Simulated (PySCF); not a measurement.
## C2H7BN2: excited-state calculation

C2H7BN2, computed with TDDFT PBE0/def2-SVPD, vertical, gas phase, core orbitals frozen in the response (PySCF 2.14.0).

The geometry comes from this level: GFN2-xTB, MD frame at 625 fs, 300 K. It belongs to a series of runs on one base structure; here: MD frame at 625 fs, 300 K.

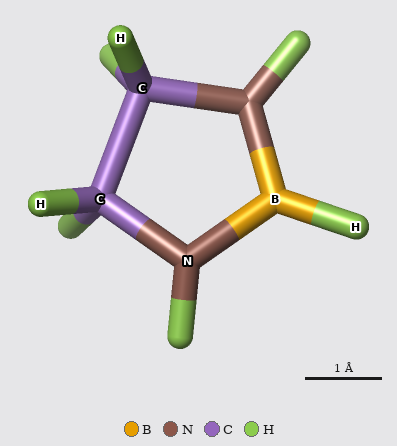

The input geometry (stick view, seen on its broad side). Bond lengths as drawn: B–H 1.15 Å, B–N 1.36 to 1.43 Å, C–C 1.57 Å, C–H 1.07 to 1.13 Å, C–N 1.43 to 1.47 Å and H–N 1.01 to 1.03 Å.

## Input file
```
{"job": {"kind": "uv", "xc": "PBE0", "basis": "def2-SVPD", "nstates": 5, "ntriplets": 0}, "charge": 0, "multiplicity": 1}
B     -0.656000     1.316000     0.911400
N      0.213000     0.447700     1.484200
C      0.018700    -0.881800     0.990400
C     -1.424700    -0.809800     0.387300
N     -1.626200     0.622700     0.117200
H     -0.564500     2.457600     0.925200
H      1.063500     0.706700     1.997700
H     -0.100300    -1.554300     1.872700
H      0.817500    -1.258900     0.344000
H     -2.237100    -1.179800     1.088200
H     -1.450400    -1.371600    -0.521100
H     -2.576900     0.901000    -0.081000
```

The first line tells a small driver script what to run in PySCF; the rest is the geometry in Å.

Launched with:
```bash
OMP_NUM_THREADS=1 python <driver script> task.json out
```

## Log
```
coarse grid: 9728 points
cycle   1  E = -214.3656229615  dE =  6.308e-01  |g| = 4.206e-01  |ddm| = 4.820e+00
cycle   2  E = -214.3446124120  dE =  2.101e-02  |g| = 5.352e-01  |ddm| = 1.693e+00
cycle   3  E = -214.4106006806  dE = -6.599e-02  |g| = 5.283e-02  |ddm| = 8.166e-01
cycle   4  E = -214.4111613233  dE = -5.606e-04  |g| = 1.859e-02  |ddm| = 1.087e-01
cycle   5  E = -214.4112412277  dE = -7.990e-05  |g| = 5.210e-03  |ddm| = 3.851e-02
cycle   6  E = -214.4112461553  dE = -4.928e-06  |g| = 2.314e-03  |ddm| = 1.560e-02
final grid: 93216 points
cycle   7  E = -214.4349651956  dE = -2.452e-05  |g| = 8.378e-03  |ddm| = 9.432e-02
cycle   8  E = -214.4349512524  dE =  1.394e-05  |g| = 1.155e-02  |ddm| = 2.252e-02
cycle   9  E = -214.4349821154  dE = -3.086e-05  |g| = 7.583e-04  |ddm| = 1.212e-02
cycle  10  E = -214.4349822307  dE = -1.153e-07  |g| = 2.869e-04  |ddm| = 1.248e-03
cycle  11  E = -214.4349822488  dE = -1.805e-08  |g| = 5.495e-05  |ddm| = 5.267e-04
cycle  12  E = -214.4349822493  dE = -5.032e-10  |g| = 2.874e-05  |ddm| = 1.055e-04
```

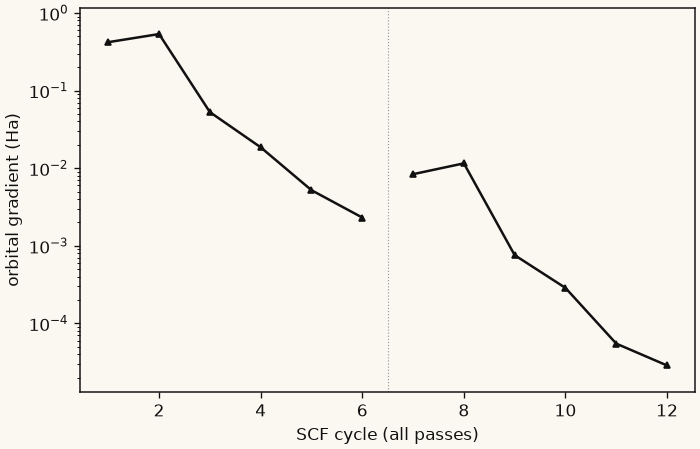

Convergence of the self-consistent field: orbital gradient against the SCF cycle. The dotted line marks the change from a coarse to the final integration grid. The first 6 cycles use a coarse grid, the final grid takes over at cycle 7, and the field converges after 12 cycles in all.

```
converged SCF energy = -214.4349822493

Static polarisability (au): isotropic 51.683, principal 42.357 55.340 57.354

Singlet excitations
state   eV       nm        f      main configurations
  1   5.5475    223.5   0.00142   H->L 0.98
  2   6.3672    194.7   0.00680   H->L+1 0.90
  3   6.5803    188.4   0.02116   H->L+2 0.93
  4   6.6680    185.9   0.03061   H->L+3 0.94
  5   7.2335    171.4   0.03942   H->L+4 0.95
```

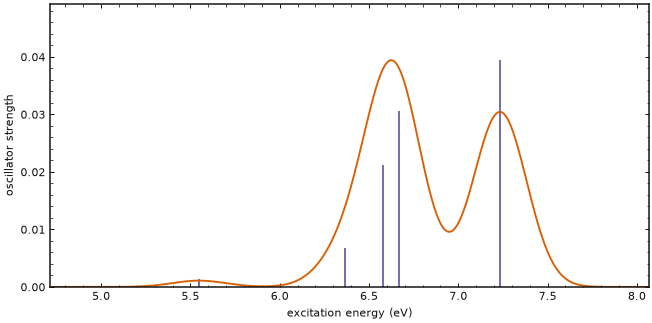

Computed excitations as sticks (degenerate states added up, dark ones marked on the axis), with a Gaussian envelope of 0.35 eV full width at half maximum, scaled to the tallest. Of the 5 states the lowest lies at 5.55 eV (f = 0.001); the strongest line is at 7.23 eV, or 171 nm (f = 0.039).

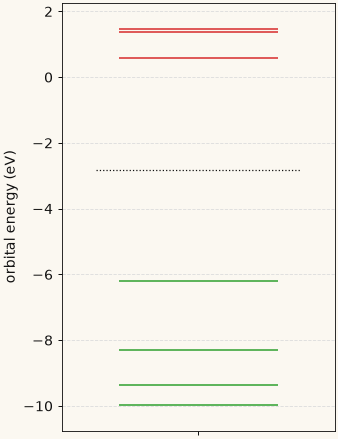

Orbital energies near the frontier; the dotted line parts filled from empty levels, and levels within 0.02 eV of each other stand side by side. Highest filled −6.20 eV, lowest empty 0.57 eV, 6.77 eV apart.

## Key numbers

```json
{"quantity": "outcome", "value": "converged"}
{"quantity": "total energy", "value": "−214.434982 hartree"}
{"quantity": "HOMO", "value": "−6.20 eV"}
{"quantity": "LUMO", "value": "0.57 eV"}
{"quantity": "dipole moment", "value": "1.39 D"}
{"quantity": "mean polarisability", "value": "51.68 a.u."}
{"quantity": "lowest excitation", "value": "5.55 eV"}
{"quantity": "hardware", "value": "1 CPU thread, shared host"}
{"quantity": "wall time", "value": "27 s"}
{"quantity": "peak memory", "value": "0.71 GiB"}
```

Hardware used: one thread of Intel Xeon at 2.5 GHz. The machine was shared with other jobs.
